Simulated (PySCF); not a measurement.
Input

```
{"job": {"kind": "uv", "xc": "CAM-B3LYP", "basis": "def2-SVPD", "dynamic": true, "nstates": 6, "ntriplets": 0}, "charge": 0, "multiplicity": 1}
C     -2.177037     0.776265    -0.528308
C     -1.046993    -0.116334    -0.081555
O     -0.082994    -0.163932    -1.104803
C      1.040669    -0.908547    -0.799570
C      2.039379    -0.259030     0.143031
O      2.960447    -0.851094     0.638900
O      1.812580     1.042261     0.338105
H     -2.968563     0.809762     0.234662
H     -1.810637     1.798835    -0.699946
H     -2.611882     0.404950    -1.468052
H     -1.416193    -1.140563     0.132566
H     -0.600056     0.271329     0.854110
H      0.801925    -1.901585    -0.369803
H      1.587851    -1.095827    -1.738625
H      2.512153     1.349047     0.936119
```

Launched as:

```sh
OMP_NUM_THREADS=1 python probes_run.py task.json out
```

Geometry: PBE0-D3(BJ)/def2-SVP.

The calculation used CAM-B3LYP/def2-SVPD, SCF density, gas phase (PySCF).

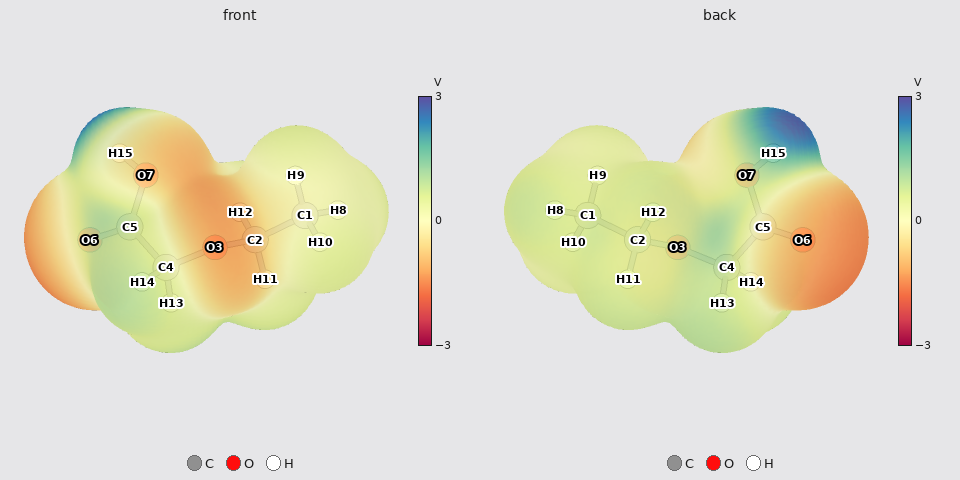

C4H8O3 (SMILES CCOCC(=O)O). The electrostatic potential painted on the density surface at 0.002 e/bohr³, seen from the front and from behind; red is negative and blue positive.

> Which sites attract a positive test charge, and which a negative one?

A positive charge is drawn to the negative regions and a negative charge to the positive ones. The most negative region (about −1.6 V) lies over O6, the most positive (about +2.8 V) over H15. O6 is a likely acceptor of a hydrogen bond.

> What dipole moment does the calculation give?

Its dipole moment is 1.64 D.

The TDDFT CAM-B3LYP/def2-SVPD run behind this (15 atoms in its input) took 2.1 min on one thread (processor not recorded).
